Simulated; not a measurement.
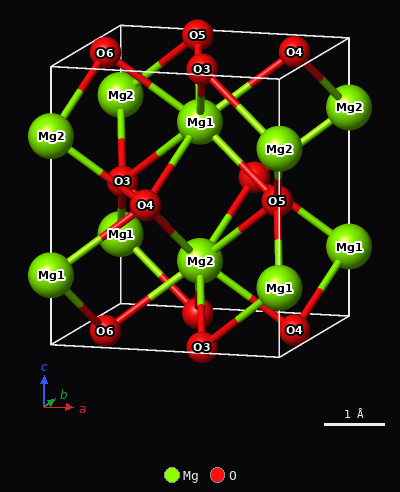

Fig. 1: The structure (ball-and-stick view of the cell 2 times as large as that of the calculation, set on its symmetry axes, seen slightly off an axis; atoms are numbered from 1 in the order of the input). Near neighbours in the crystal (not all of them lie inside the picture): Mg has 8 O at 1.98 Å; O has 4 Mg at 1.98 Å and 1 O at 1.41 Å.

# Single-point calculation, with input and output: MgO2

System: MgO2 (I4/mcm, 6 atoms in the cell).
Method: DFT PBE, scalar-relativistic, plane waves, PAW, no spin polarisation.

The structure was built on a prototype by a generator; it need not be a known phase. Figures and captions count atoms from 1; the log counts them from 0 in places.

**Input**
```yaml
crystal:
  lattice:
    - [-2.0063451077, 2.0063451077, 2.3754139096]
    - [2.0063451077, -2.0063451077, 2.3754139096]
    - [2.0063451077, 2.0063451077, -2.3754139096]
  atoms:
    - { symbol: Mg, position: [0.25, 0.25, 0.0] }
    - { symbol: Mg, position: [0.75, 0.75, 0.0] }
    - { symbol: O, position: [0.123968344, 0.623968344, 0.747936688] }
    - { symbol: O, position: [0.623968344, 0.876031656, 0.5] }
    - { symbol: O, position: [0.876031656, 0.376031656, 0.252063312] }
    - { symbol: O, position: [0.376031656, 0.123968344, 0.5] }
basis:
  ecutwfc: 420
kpoints:
  mp_grid: { grid: [8, 8, 8] }
  band_path:
    path:
      - [[0.0, 0.0, 0.0], [0.0, 0.0, 0.5], [0.25, 0.25, 0.25], [0.0, 0.5, 0.0], [0.0, 0.0, 0.0], [0.5, 0.5, -0.5], [0.42834983, 0.57165017, -0.42834983]]
      - [[-0.42834983, 0.42834983, 0.42834983], [0.0, 0.0, 0.0]]
      - [[0.0, 0.0, 0.5], [-0.35669965, 0.35669965, 0.5]]
      - [[0.5, 0.5, -0.35669965], [0.5, 0.5, -0.5]]
    npoints: 12
hamiltonian:
  xc: pbe
scf:
  occupations: { method: gaussian, width: 0.02 }
  n_extra_bands: 6
output:
  forces: true
  stress: true
  eigenvalues: true
```

Run on 2 threads of Arm Neoverse V2, 24 GiB of memory available, shared host.

Command:
```bash
dft run input.yaml --threads 2 --pin off --max-ram 5120MiB --backend cpu --events-out ev --progress --plain --runs-dir out
```

**Output**
```
scf.n_extra_bands = 6 over 22 filled bands (N_el = 44.0): the run solves 28 bands
Engine: dft, aarch64-unknown-linux-gnu
Pseudopotentials: kind: paw
Pseudopotential: Mg, paw, valence charge 10, recommended cutoff 420 eV (normal), Mg.paw
Pseudopotential: O, paw, valence charge 6, recommended cutoff 420 eV (normal), O.paw
Functional definition: PBE
  parameter kappa = 0.804
  parameter beta = 0.06672455060314922
  exchange = pbe_x(kappa = kappa, mu = beta*pi^2/3)
  correlation = pbe_c(beta = beta)
Crystal: 6 atoms, lattice volume = 38.248 Å³
Basis set: ecut = 420 eV, 739 PW (Γ), exchange–correlation on 50×50×50 points (8 copies of the dense FFT grid, shifted against one another)
Bands: 28, of which v1, the nominal top of the filled ones, is band 22 counted from 1 (21 counted from 0)
Symmetry: 16 space group operations
Space group: I4/mcm (ITA 140), of the structure as read, at distance tolerance 3.4e-5 Å
k-points: 59 of 512
Non-local potential: Mg, projectors of the file, l = 0: 3, l = 1: 2, l = 2: 1
Non-local potential: O, projectors of the file, l = 0: 2, l = 1: 2, l = 2: 1
PAW form: soft (Blöchl's): semilocal exchange-correlation on the pseudo side does not see the compensation charge
PAW one-centre angular grid: Mg, 110 points (default); XC on 64 Gauss nodes
PAW one-centre angular grid: O, 110 points (default); XC on 64 Gauss nodes
Initial density: superposition of atomic densities (neutral atoms: chi_scale 0, normalization atom), corrected by the library's trained network
Initial wavefunctions: pseudopotential atomic-orbital guess
Functional: x = pbe(κ = 0.804, μ = 0.2195149727645171), c = pbe(β = 0.06672455060314922)
SCF iter   1: F=—  HF=-6112.768098 eV  |F-HF|=—  |Δ(HF+E_count)|=         —  Δρ=9.88e-3  dr2=2.27e-2  ethr=1.77e-3  ⟨swp⟩=6.1  Hψ=7602  notcnv=0
preconditioner: auto → none  [insulator: Δε(μ)=3.797 eV  Ē_g=19.178 eV  σ=0.020 eV  W_gap=1.00  n_scr=14 (ndim 8)  ℏωp=31.8 eV  f_vac=0.000  D(μ)=0.00/eV (n_scr^D=0)  ε∞_Penn≈3.7]
SCF iter   2: F=—  HF=-6112.764298 eV  |F-HF|=—  |Δ(HF+E_count)|=   3.80e-3  Δρ=3.16e-3  dr2=1.72e-3  ethr=5.15e-5  ⟨swp⟩=2.7  Hψ=3452  notcnv=0  defer=92
SCF iter   3: F=—  HF=-6112.765053 eV  |F-HF|=—  |Δ(HF+E_count)|=   7.55e-4  Δρ=9.46e-4  dr2=1.32e-4  ethr=3.91e-6  ⟨swp⟩=2.7  Hψ=2789  notcnv=0  defer=92
SCF iter   4: F=—  HF=-6112.765189 eV  |F-HF|=—  |Δ(HF+E_count)|=   1.36e-4  Δρ=1.02e-4  dr2=1.06e-6  ethr=3.01e-7  ⟨swp⟩=2.4  Hψ=2708  notcnv=0  defer=92
SCF iter   5: F=—  HF=-6112.765215 eV  |F-HF|=—  |Δ(HF+E_count)|=   2.59e-5  Δρ=2.52e-5  dr2=6.61e-8  ethr=2.41e-9  ⟨swp⟩=2.0  Hψ=2811  notcnv=0  defer=92
SCF iter   6: F=-6112.765215 eV  HF=-6112.765215 eV  |F-HF|=1.37e-10  |Δ(HF+E_count)|=   9.69e-8  Δρ=1.22e-6  dr2=1.62e-10  ethr=1.50e-10  ⟨swp⟩=5.8  Hψ=6571  notcnv=0
SCF 1 converged in 6 iterations: F = -6112.765215 eV  dr2 = 1.62e-10
  greatest PAW one-centre occupation: 1.000 electrons in one spin orbital (limit 2), on the Mg atom at site 1 (counted from 0), in its partial waves of l = 1
NSCF: frozen V_eff on 112 k-points
SCF converged after 6 iterations
Free energy (F): -6112.765215 eV
Harris-Foulkes:  -6112.765215 eV  (|F-HF|=1.37e-10)
Internal energy: -6112.765215 eV  (E = F + TS)
E sigma→0 (E₀):  -6112.765215 eV
Fermi energy:    16.484768 eV
--- Per-component energies (eV) ---
  E_band       = -420.129035
  E_kinetic    = 889.317965
  E_local      = -3227.427705  (includes V_loc(G=0)·N_el)
  E_nonlocal   = 386.131770
  E_hartree    = 1095.385522
  E_xc         = -364.237482
  E_vxc        = -466.751742  (∫ρ·V_xc dr)
  E_paw        = -1215.307235  (= ΣΔE_a)
  E_vpaw       = -192.180050  (= ΣTr[D̂ρ^β])
  E_aug_tail   = 0.009857  (compensation charges beyond the density's cutoff)
  E_ewald      = -3676.637908
  E_smearing   = -0.000000  (= −TS)
  E_closure    = -0.000000  (closes the sum)
  Σ components = -6112.765215   (vs F -6112.765215, Δ=0.00e0)
--- Forces (eV/Å), atoms counted from 1 ---
  atom   1  Mg    -0.00000000    -0.00000000     0.00000000
  atom   2  Mg    -0.00000000     0.00000000     0.00000000
  atom   3  O     -0.00000215    -0.00000215     0.00000000
  atom   4  O      0.00000215    -0.00000215     0.00000000
  atom   5  O      0.00000215     0.00000215     0.00000000
  atom   6  O     -0.00000215     0.00000215     0.00000000
  max |Σ_I F_I| component: 1.63e-18 eV/Å
--- Stress (GPa, compression-positive) ---
       95.998423       0.000000       0.000000
        0.000000      95.998423       0.000000
       -0.000000       0.000000      96.011662
  P = ⅓ Tr σ = 96.0028 GPa (960.028 kbar)
--- Band table (eV; the first three rows and the last of 59) ---
  k-point 0: bands = ["-59.5933", "-59.5328", "-26.5836", "-26.3147", "-26.3147", "-26.3008", "-26.3008", "-26.2392", "-11.0070", "-7.8472", "-1.9911", "-1.9911", "5.6930", "5.8264", "7.0100", "7.4108", "7.4108", "9.1561", "9.8506", "10.7719", "10.7719", "14.0733", "19.8181", "19.8181", "22.7721", "26.0742", "27.6558", "28.4767"]
  k-point 1: bands = ["-59.5923", "-59.5337", "-26.5869", "-26.3167", "-26.3164", "-26.3042", "-26.2994", "-26.2381", "-10.8557", "-8.0099", "-2.0208", "-1.9750", "4.7501", "5.8372", "6.7310", "7.3328", "8.7559", "9.6165", "9.8791", "10.6669", "11.2004", "13.7477", "19.1549", "19.7883", "23.0824", "26.0509", "27.2358", "28.3629"]
  k-point 2: bands = ["-59.5900", "-59.5357", "-26.5950", "-26.3549", "-26.3205", "-26.2959", "-26.2788", "-26.2354", "-10.4507", "-8.3567", "-2.3049", "-2.0912", "4.4373", "6.0094", "6.2055", "7.3361", "9.8586", "9.9966", "10.4215", "10.6206", "12.0361", "12.9599", "18.3919", "19.7078", "23.7451", "25.7520", "26.9111", "28.3062"]
  k-point 58: bands = ["-59.5803", "-59.5443", "-26.6364", "-26.3860", "-26.3860", "-26.2500", "-26.2500", "-26.2247", "-9.5422", "-8.8128", "-2.6221", "-2.6221", "3.9236", "6.6808", "6.8344", "7.6215", "7.7283", "7.7283", "10.4505", "12.9426", "12.9426", "14.5778", "19.5787", "19.5787", "26.7631", "27.4632", "27.6235", "27.6774"]
```

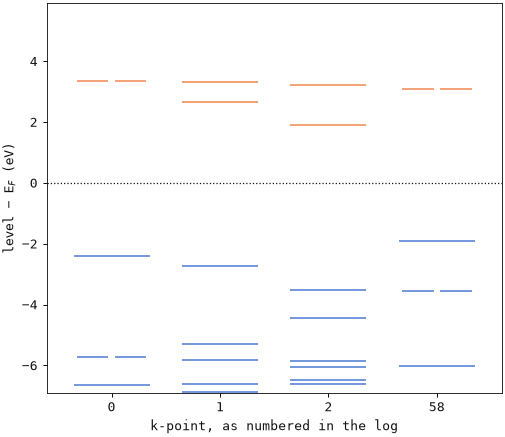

Fig. 2: Kohn–Sham levels near the Fermi level (dotted) at the few k-points that the log prints; levels within 0.02 eV of each other stand side by side. Among these points the highest filled and lowest empty levels are 3.81 eV apart, which is the gap on the mesh.

**Key numbers**

- outcome: converged
- space group (tolerance 0.01 Å): I4/mcm (140)
- electrons treated: 44
- free energy: −6112.7652 eV
- Fermi energy: 16.485 eV
- gap on the k-point mesh: 3.81 eV
- gap on the band path: 3.81 eV
- pressure: 96.00 GPa
- largest force (length of the vector): under 0.001 eV/Å
- wall time: 2.8 s (CPU time 5.3 s)
- peak memory: 0.32 GiB

The cell is under a pressure of 96 GPa at this level, so it is not at its equilibrium volume.
